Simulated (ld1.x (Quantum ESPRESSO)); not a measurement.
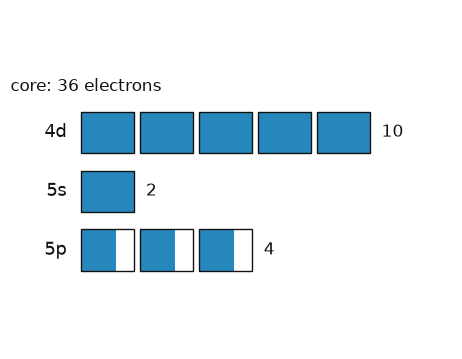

Fig. 1: The valence shells of the reference configuration: a box for each of the 2l + 1 orbitals, shaded by the share of the shell that is filled, with the electron count at the right.

Te: pseudopotential generation (part 1 of 2)

- system: tellurium (Te, Z = 52), core [Kr], reference valence 4d10 5s2 5p4, valence charge 16.
- method: TM potential, LDA (PZ), scalar-relativistic, made with ld1.x (Quantum ESPRESSO) 7.5

## The input
```
 &input
   title='Te', zed=52., rel=1, dft='PZ', iswitch=3,
   config='[Kr] 4d10 5s2 5p4',
   nld=3, rlderiv=2.00, eminld=-5.0, emaxld=5.0, deld=0.02
 /
 &inputp
   pseudotype=2, tm=.true., lloc=1,
   nlcc=.true., rcore=1.20,
   file_pseudopw='Te.UPF', file_wfcaegen='ae.wfc', file_wfcncgen='nc.wfc', file_beta='beta', file_chi='chi'
 /
3
5S  1  0   2.00   0.00  1.85  1.85  0.0
4D  3  2  10.00   0.00  1.60  1.60  0.0
5P  2  1   4.00   0.00  1.65  1.65  0.0
 &test
   configts(1)='4d10 5s2 5p4'
 /
```

## Input of the test run
```
 &input
   title='Te', zed=52., rel=1, dft='PZ', iswitch=2,
   config='[Kr] 4d10 5s2 5p4'
 /
 &test
   file_pseudo='Te.UPF', nconf=10,
   configts(1)='4d10 5s2 5p4',
   configts(2)='4d10 5s2 5p3',
   configts(3)='4d10 5s2 5p2',
   configts(4)='4d10 5s2 5p1',
   configts(5)='4d10 5s1 5p5',
   configts(6)='4d10 5s0 5p6',
   configts(7)='4d10 5s1 5p4',
   configts(8)='4d10 5s2 5p4.3',
   configts(9)='4d10 5s2 5p4', lsdts(9)=1,
   configts(10)='4d10 5s2 5p3', lsdts(10)=1
 /
```

Hardware: 1 CPU thread, shared host.

Launched with:
```bash
ld1.x < Te.in > Te.out
```

## Log
```
     Program LD1 v.7.5
     --------------------------- All-electron run ----------------------------

     Te
     scalar relativistic calculation

     atomic number is 52.00
     dft =PZ   lsd =0 sic =0 latt =0  beta=0.20 tr2=1.0E-14
     Exchange-correlation= PZ
                           (   1   1   0   0   0   0   0)
     mesh =1245 r(mesh) =  99.36066 a.u. xmin = -7.00 dx = 0.01250
     1 Ry =  13.60569312 eV, c = 137.03599908

     n l     nl                  e(Ry)          e(Ha)          e(eV)
     1 0     1S 1( 2.00)     -2322.0765     -1161.0383    -31593.4607
     2 0     2S 1( 2.00)      -356.1619      -178.0809     -4845.8289
     2 1     2P 1( 6.00)      -319.9077      -159.9539     -4352.5660
     3 0     3S 1( 2.00)       -70.8399       -35.4200      -963.8264
     3 1     3P 1( 6.00)       -59.0541       -29.5271      -803.4722
     4 0     4S 1( 2.00)       -12.0532        -6.0266      -163.9921
     4 1     4P 1( 6.00)        -8.3930        -4.1965      -114.1930
     3 2     3D 1(10.00)       -41.1817       -20.5908      -560.3049
     4 2     4D 1(10.00)        -3.0646        -1.5323       -41.6958
     5 0     5S 1( 2.00)        -1.1290        -0.5645       -15.3605
     5 1     5P 1( 4.00)        -0.4496        -0.2248        -6.1171

     final scf error:  9.5E-15 reached in  36 iterations

     Etot =  -13577.696953 Ry,   -6788.848477 Ha, -184733.978065 eV

     Ekin =   14222.673736 Ry,    7111.336868 Ha,  193509.334242 eV
     Encl =  -32856.317009 Ry,  -16428.158505 Ha, -447032.966382 eV
     Eh   =    5395.624922 Ry,    2697.812461 Ha,   73411.216895 eV
     Exc  =    -339.678602 Ry,    -169.839301 Ha,   -4621.562821 eV

     normalization and overlap integrals

     s(1S/1S) =  1.000000  <r> =   0.0278  <r2> =    0.0010  r(max) =   0.0181
     s(2S/2S) =  1.000000  <r> =   0.1200  <r2> =    0.0170  r(max) =   0.1014
     s(2P/2P) =  1.000000  <r> =   0.1048  <r2> =    0.0134  r(max) =   0.0810
     s(3S/3S) =  1.000000  <r> =   0.3226  <r2> =    0.1190  r(max) =   0.2934
     s(3P/3P) =  1.000000  <r> =   0.3206  <r2> =    0.1192  r(max) =   0.2861
     s(4S/4S) =  1.000000  <r> =   0.7646  <r2> =    0.6613  r(max) =   0.7038
     s(4P/4P) =  1.000000  <r> =   0.8213  <r2> =    0.7699  r(max) =   0.7399
     s(3D/3D) =  1.000000  <r> =   0.2970  <r2> =    0.1045  r(max) =   0.2372
     s(4D/4D) =  1.000000  <r> =   0.9732  <r2> =    1.1147  r(max) =   0.8076
     s(5S/5S) =  1.000000  <r> =   2.0763  <r2> =    4.9022  r(max) =   1.7749
     s(5P/5P) =  1.000000  <r> =   2.6629  <r2> =    8.2318  r(max) =   2.1679

     ------------------------ End of All-electron run ------------------------

     --------------------- Generating NC pseudopotential ---------------------

      Generating local pot.: lloc=1, matching radius rcloc =   1.6500

      Computing core charge for nlcc:

       r > 1.20 : true rho core
       r < 1.20 : rho core = a sin(br)/r    a=   6.87  b=   2.25

      Integrated core pseudo-charge :   4.62

      Wfc   5S  rcut= 1.866  Using Troullier-Martins method

      Wfc   4D  rcut= 1.606  Using Troullier-Martins method

     ------------------- End of pseudopotential generation -------------------

     --------------------------- All-electron run ----------------------------

     Te
     scalar relativistic calculation

     atomic number is 52.00
     dft =PZ   lsd =0 sic =0 latt =0  beta=0.20 tr2=1.0E-14
     Exchange-correlation= PZ
                           (   1   1   0   0   0   0   0)
     mesh =1245 r(mesh) =  99.36066 a.u. xmin = -7.00 dx = 0.01250
     1 Ry =  13.60569312 eV, c = 137.03599908

     n l     nl                  e(Ry)          e(Ha)          e(eV)
     1 0     1S 1( 2.00)     -2322.0765     -1161.0383    -31593.4607
     2 0     2S 1( 2.00)      -356.1619      -178.0809     -4845.8289
     2 1     2P 1( 6.00)      -319.9077      -159.9539     -4352.5660
     3 0     3S 1( 2.00)       -70.8399       -35.4200      -963.8264
     3 1     3P 1( 6.00)       -59.0541       -29.5271      -803.4722
     4 0     4S 1( 2.00)       -12.0532        -6.0266      -163.9921
     4 1     4P 1( 6.00)        -8.3930        -4.1965      -114.1930
     3 2     3D 1(10.00)       -41.1817       -20.5908      -560.3049
     4 2     4D 1(10.00)        -3.0646        -1.5323       -41.6958
     5 0     5S 1( 2.00)        -1.1290        -0.5645       -15.3605
     5 1     5P 1( 4.00)        -0.4496        -0.2248        -6.1171

     final scf error:  9.5E-15 reached in  36 iterations

     Etot =  -13577.696953 Ry,   -6788.848477 Ha, -184733.978065 eV

     Ekin =   14222.673736 Ry,    7111.336868 Ha,  193509.334242 eV
     Encl =  -32856.317009 Ry,  -16428.158505 Ha, -447032.966382 eV
     Eh   =    5395.624922 Ry,    2697.812461 Ha,   73411.216895 eV
     Exc  =    -339.678602 Ry,    -169.839301 Ha,   -4621.562821 eV

     normalization and overlap integrals

     s(1S/1S) =  1.000000  <r> =   0.0278  <r2> =    0.0010  r(max) =   0.0181
     s(2S/2S) =  1.000000  <r> =   0.1200  <r2> =    0.0170  r(max) =   0.1014
     s(2P/2P) =  1.000000  <r> =   0.1048  <r2> =    0.0134  r(max) =   0.0810
     s(3S/3S) =  1.000000  <r> =   0.3226  <r2> =    0.1190  r(max) =   0.2934
     s(3P/3P) =  1.000000  <r> =   0.3206  <r2> =    0.1192  r(max) =   0.2861
     s(4S/4S) =  1.000000  <r> =   0.7646  <r2> =    0.6613  r(max) =   0.7038
     s(4P/4P) =  1.000000  <r> =   0.8213  <r2> =    0.7699  r(max) =   0.7399
     s(3D/3D) =  1.000000  <r> =   0.2970  <r2> =    0.1045  r(max) =   0.2372
     s(4D/4D) =  1.000000  <r> =   0.9732  <r2> =    1.1147  r(max) =   0.8076
     s(5S/5S) =  1.000000  <r> =   2.0763  <r2> =    4.9022  r(max) =   1.7749
     s(5P/5P) =  1.000000  <r> =   2.6629  <r2> =    8.2318  r(max) =   2.1679

     ------------------------ End of All-electron run ------------------------

     Computing logarithmic derivative in   1.99876
     Computing logarithmic derivative in   1.99876
     Computing the partial wave expansion
     R is outside the sphere for l=    0 j= 0.00
       no projector for channel:   1
     R is outside the sphere for l=    2 j= 0.00

     ---------------------- Testing the pseudopotential ----------------------

     Te
     scalar relativistic calculation

     atomic number is 52.00   valence charge is 16.00
     dft =PZ   lsd =0 sic =0 latt =0  beta=0.20 tr2=1.0E-14
     mesh =1245 r(mesh) =  99.36066 xmin = -7.00 dx = 0.01250

     n l     nl             e AE (Ry)        e PS (Ry)    De AE-PS (Ry)
     3 2     4D   1(10.00)       -3.06458       -3.06459        0.00001
     1 0     5S   1( 2.00)       -1.12898       -1.12898        0.00001
     2 1     5P   1( 4.00)       -0.44960       -0.44959       -0.00001

     eps = 8.5E-15  iter = 13

     Etot =  -13577.696953 Ry,   -6788.848477 Ha, -184733.978065 eV
     Etotps =  -195.738424 Ry,     -97.869212 Ha,   -2663.156927 eV

     Ekin =     124.771694 Ry,      62.385847 Ha,    1697.605380 eV
     Encl =    -328.962524 Ry,    -164.481262 Ha,   -4475.763148 eV
     Ehrt =     159.341911 Ry,      79.670956 Ha,    2167.957148 eV
     Ecxc =     -29.889415 Ry,     -14.944707 Ha,    -406.666207 eV
     (Ecc =      -5.930020 Ry,      -2.965010 Ha,     -80.682026 eV)
     Epseu=    -121.000091 Ry,     -60.500045 Ha,   -1646.290099 eV

     ---------------------- End of pseudopotential test ----------------------
```

## Output of the test run (extracts)
```
     ---------------------- Testing the pseudopotential ----------------------

     Te
     scalar relativistic calculation

     atomic number is 52.00   valence charge is 16.00
     dft =PZ   lsd =0 sic =0 latt =0  beta=0.20 tr2=1.0E-14
     mesh =1245 r(mesh) =  99.36066 xmin = -7.00 dx = 0.01250

     n l     nl             e AE (Ry)        e PS (Ry)    De AE-PS (Ry)
     3 2     4D   1(10.00)       -3.06458       -3.06459        0.00001
     1 0     5S   1( 2.00)       -1.12898       -1.12898        0.00001
     2 1     5P   1( 4.00)       -0.44960       -0.44959       -0.00001

     eps = 1.0E-14  iter = 18

     Etot =  -13577.696953 Ry,   -6788.848477 Ha, -184733.978065 eV
     Etotps =  -195.738425 Ry,     -97.869212 Ha,   -2663.156942 eV

     Ekin =     124.771694 Ry,      62.385847 Ha,    1697.605377 eV
     Encl =    -328.962525 Ry,    -164.481262 Ha,   -4475.763160 eV
     Ehrt =     159.341912 Ry,      79.670956 Ha,    2167.957160 eV
     Ecxc =     -29.889415 Ry,     -14.944708 Ha,    -406.666209 eV
     (Ecc =      -5.930020 Ry,      -2.965010 Ha,     -80.682026 eV)
     Epseu=    -121.000091 Ry,     -60.500046 Ha,   -1646.290110 eV

     ---------------------- End of pseudopotential test ----------------------

     ---------------------- Testing the pseudopotential ----------------------

     Te
     scalar relativistic calculation

     atomic number is 52.00   valence charge is 16.00
     dft =PZ   lsd =0 sic =0 latt =0  beta=0.20 tr2=1.0E-14
     mesh =1245 r(mesh) =  99.36066 xmin = -7.00 dx = 0.01250

     n l     nl             e AE (Ry)        e PS (Ry)    De AE-PS (Ry)
     3 2     4D   1(10.00)       -3.72966       -3.72587       -0.00379
     1 0     5S   1( 2.00)       -1.74453       -1.74365       -0.00088
     2 1     5P   1( 3.00)       -1.02138       -1.02085       -0.00053

     eps = 8.6E-15  iter = 32

     Etot =  -13576.968165 Ry,   -6788.484083 Ha, -184724.062397 eV
     Etotps =  -195.009696 Ry,     -97.504848 Ha,   -2653.242086 eV
     dEtot_ae =       0.728788 Ry
     dEtot_ps =       0.728729 Ry,   Delta E=       0.000060 Ry

     Ekin =     124.519023 Ry,      62.259512 Ha,    1694.167615 eV
     Encl =    -318.357565 Ry,    -159.178783 Ha,   -4331.475335 eV
     Ehrt =     149.346721 Ry,      74.673360 Ha,    2031.965655 eV
     Ecxc =     -29.357671 Ry,     -14.678835 Ha,    -399.431458 eV
     (Ecc =      -5.930020 Ry,      -2.965010 Ha,     -80.682026 eV)
     Epseu=    -121.160205 Ry,     -60.580102 Ha,   -1648.468563 eV

     ---------------------- End of pseudopotential test ----------------------

     ---------------------- Testing the pseudopotential ----------------------

     Te
     scalar relativistic calculation

     atomic number is 52.00   valence charge is 16.00
     dft =PZ   lsd =0 sic =0 latt =0  beta=0.20 tr2=1.0E-14
     mesh =1245 r(mesh) =  99.36066 xmin = -7.00 dx = 0.01250

     n l     nl             e AE (Ry)        e PS (Ry)    De AE-PS (Ry)
     3 2     4D   1(10.00)       -4.48943       -4.48178       -0.00766  !
     1 0     5S   1( 2.00)       -2.43075       -2.42888       -0.00187
     2 1     5P   1( 2.00)       -1.66050       -1.65959       -0.00091

     eps = 3.5E-15  iter = 10

     Etot =  -13575.632435 Ry,   -6787.816218 Ha, -184705.888862 eV
     Etotps =  -193.674377 Ry,     -96.837189 Ha,   -2635.074144 eV
     dEtot_ae =       2.064518 Ry
     dEtot_ps =       2.064048 Ry,   Delta E=       0.000471 Ry

     Ekin =     124.157920 Ry,      62.078960 Ha,    1689.254555 eV
     Encl =    -306.288741 Ry,    -153.144371 Ha,   -4167.270620 eV
     Ehrt =     138.643721 Ry,      69.321861 Ha,    1886.343921 eV
     Ecxc =     -28.746328 Ry,     -14.373164 Ha,    -391.113721 eV
     (Ecc =      -5.930020 Ry,      -2.965010 Ha,     -80.682026 eV)
     Epseu=    -121.440949 Ry,     -60.720474 Ha,   -1652.288280 eV

     ---------------------- End of pseudopotential test ----------------------

     ---------------------- Testing the pseudopotential ----------------------

     Te
     scalar relativistic calculation

     atomic number is 52.00   valence charge is 16.00
     dft =PZ   lsd =0 sic =0 latt =0  beta=0.20 tr2=1.0E-14
     mesh =1245 r(mesh) =  99.36066 xmin = -7.00 dx = 0.01250

     n l     nl             e AE (Ry)        e PS (Ry)    De AE-PS (Ry)
     3 2     4D   1(10.00)       -5.32587       -5.31693       -0.00894  !
     1 0     5S   1( 2.00)       -3.17071       -3.16874       -0.00197
     2 1     5P   1( 1.00)       -2.35117       -2.35127        0.00010

     eps = 2.7E-17  iter =  7

     Etot =  -13573.630912 Ry,   -6786.815456 Ha, -184678.656752 eV
     Etotps =  -191.672920 Ry,     -95.836460 Ha,   -2607.842931 eV
     dEtot_ae =       4.066041 Ry
     dEtot_ps =       4.065505 Ry,   Delta E=       0.000537 Ry

     Ekin =     123.711027 Ry,      61.855513 Ha,    1683.174265 eV
     Encl =    -293.033406 Ry,    -146.516703 Ha,   -3986.922596 eV
     Ehrt =     127.584443 Ry,      63.792222 Ha,    1735.874783 eV
     Ecxc =     -28.078241 Ry,     -14.039121 Ha,    -382.023933 eV
     (Ecc =      -5.930020 Ry,      -2.965010 Ha,     -80.682026 eV)
     Epseu=    -121.856743 Ry,     -60.928371 Ha,   -1657.945450 eV

     ---------------------- End of pseudopotential test ----------------------

     ---------------------- Testing the pseudopotential ----------------------

     Te
     scalar relativistic calculation

     atomic number is 52.00   valence charge is 16.00
     dft =PZ   lsd =0 sic =0 latt =0  beta=0.20 tr2=1.0E-14
     mesh =1245 r(mesh) =  99.36066 xmin = -7.00 dx = 0.01250

     n l     nl             e AE (Ry)        e PS (Ry)    De AE-PS (Ry)
     3 2     4D   1(10.00)       -3.16250       -3.15872       -0.00378
     1 0     5S   1( 1.00)       -1.18474       -1.18423       -0.00051
     2 1     5P   1( 5.00)       -0.48942       -0.48906       -0.00036

     eps = 1.0E-15  iter = 20

     Etot =  -13577.009555 Ry,   -6788.504778 Ha, -184724.625539 eV
     Etotps =  -195.051041 Ry,     -97.525521 Ha,   -2653.804611 eV
     dEtot_ae =       0.687398 Ry
     dEtot_ps =       0.687384 Ry,   Delta E=       0.000014 Ry

     Ekin =     125.351886 Ry,      62.675943 Ha,    1705.499299 eV
     Encl =    -327.811170 Ry,    -163.905585 Ha,   -4460.098180 eV
     Ehrt =     158.112782 Ry,      79.056391 Ha,    2151.233987 eV
     Ecxc =     -29.777081 Ry,     -14.888540 Ha,    -405.137823 eV
     (Ecc =      -5.930020 Ry,      -2.965010 Ha,     -80.682026 eV)
     Epseu=    -120.927459 Ry,     -60.463729 Ha,   -1645.301895 eV

     ---------------------- End of pseudopotential test ----------------------

     ---------------------- Testing the pseudopotential ----------------------

     Te
     scalar relativistic calculation

     atomic number is 52.00   valence charge is 16.00
     dft =PZ   lsd =0 sic =0 latt =0  beta=0.20 tr2=1.0E-14
     mesh =1245 r(mesh) =  99.36066 xmin = -7.00 dx = 0.01250

     n l     nl             e AE (Ry)        e PS (Ry)    De AE-PS (Ry)
     3 2     4D   1(10.00)       -3.25619       -3.24710       -0.00909  !
     1 0     5S   1( 0.00)       -1.23717       -1.23582       -0.00135
     2 1     5P   1( 6.00)       -0.52692       -0.52607       -0.00085

     eps = 8.1E-15  iter = 22

     Etot =  -13576.306721 Ry,   -6788.153361 Ha, -184715.062990 eV
     Etotps =  -194.348492 Ry,     -97.174246 Ha,   -2644.245940 eV
     dEtot_ae =       1.390232 Ry
     dEtot_ps =       1.389933 Ry,   Delta E=       0.000299 Ry

     Ekin =     125.940928 Ry,      62.970464 Ha,    1713.513612 eV
     Encl =    -326.764429 Ry,    -163.382214 Ha,   -4445.856540 eV
     Ehrt =     156.975602 Ry,      78.487801 Ha,    2135.761872 eV
     Ecxc =     -29.675348 Ry,     -14.837674 Ha,    -403.753679 eV
     (Ecc =      -5.930020 Ry,      -2.965010 Ha,     -80.682026 eV)
     Epseu=    -120.825245 Ry,     -60.412623 Ha,   -1643.911205 eV

     ---------------------- End of pseudopotential test ----------------------

     ---------------------- Testing the pseudopotential ----------------------

     Te
     scalar relativistic calculation

     atomic number is 52.00   valence charge is 16.00
     dft =PZ   lsd =0 sic =0 latt =0  beta=0.20 tr2=1.0E-14
     mesh =1245 r(mesh) =  99.36066 xmin = -7.00 dx = 0.01250

     n l     nl             e AE (Ry)        e PS (Ry)    De AE-PS (Ry)
     3 2     4D   1(10.00)       -3.82908       -3.82027       -0.00880  !
     1 0     5S   1( 1.00)       -1.80244       -1.80064       -0.00180
     2 1     5P   1( 4.00)       -1.06590       -1.06479       -0.00111

     eps = 1.1E-15  iter = 16

     Etot =  -13576.238302 Ry,   -6788.119151 Ha, -184714.132105 eV
     Etotps =  -194.280310 Ry,     -97.140155 Ha,   -2643.318283 eV
     dEtot_ae =       1.458651 Ry
     dEtot_ps =       1.458115 Ry,   Delta E=       0.000537 Ry

     Ekin =     125.112557 Ry,      62.556278 Ha,    1702.243056 eV
     Encl =    -317.220941 Ry,    -158.610471 Ha,   -4316.010779 eV
     Ehrt =     148.134631 Ry,      74.067315 Ha,    2015.474326 eV
     Ecxc =     -29.239654 Ry,     -14.619827 Ha,    -397.825761 eV
     (Ecc =      -5.930020 Ry,      -2.965010 Ha,     -80.682026 eV)
     Epseu=    -121.066903 Ry,     -60.533451 Ha,   -1647.199124 eV

     ---------------------- End of pseudopotential test ----------------------

     ---------------------- Testing the pseudopotential ----------------------

     Te
     scalar relativistic calculation

     atomic number is 52.00   valence charge is 16.00
     dft =PZ   lsd =0 sic =0 latt =0  beta=0.20 tr2=1.0E-14
     mesh =1245 r(mesh) =  99.36066 xmin = -7.00 dx = 0.01250

     n l     nl             e AE (Ry)        e PS (Ry)    De AE-PS (Ry)
     3 2     4D   1(10.00)       -2.88812       -2.88901        0.00088
     1 0     5S   1( 2.00)       -0.96236       -0.96254        0.00018
     2 1     5P   1( 4.30)       -0.29498       -0.29507        0.00009

     eps = 3.1E-16  iter = 11

     Etot =  -13577.808384 Ry,   -6788.904192 Ha, -184735.494151 eV
     Etotps =  -195.849896 Ry,     -97.924948 Ha,   -2664.673577 eV
     dEtot_ae =      -0.111430 Ry
     dEtot_ps =      -0.111471 Ry,   Delta E=       0.000040 Ry

     Ekin =     124.822234 Ry,      62.411117 Ha,    1698.293004 eV
     Encl =    -331.784302 Ry,    -165.892151 Ha,   -4514.155400 eV
     Ehrt =     162.113597 Ry,      81.056799 Ha,    2205.667853 eV
     Ecxc =     -30.027833 Ry,     -15.013916 Ha,    -408.549475 eV
     (Ecc =      -5.930020 Ry,      -2.965010 Ha,     -80.682026 eV)
     Epseu=    -120.973591 Ry,     -60.486796 Ha,   -1645.929559 eV

     ---------------------- End of pseudopotential test ----------------------
```

(Continued in part 2.) Outcome of the run: generated, with a ghost state.

Time and hardware: the calculation behind this needed 1.7 s on one thread (processor not recorded).
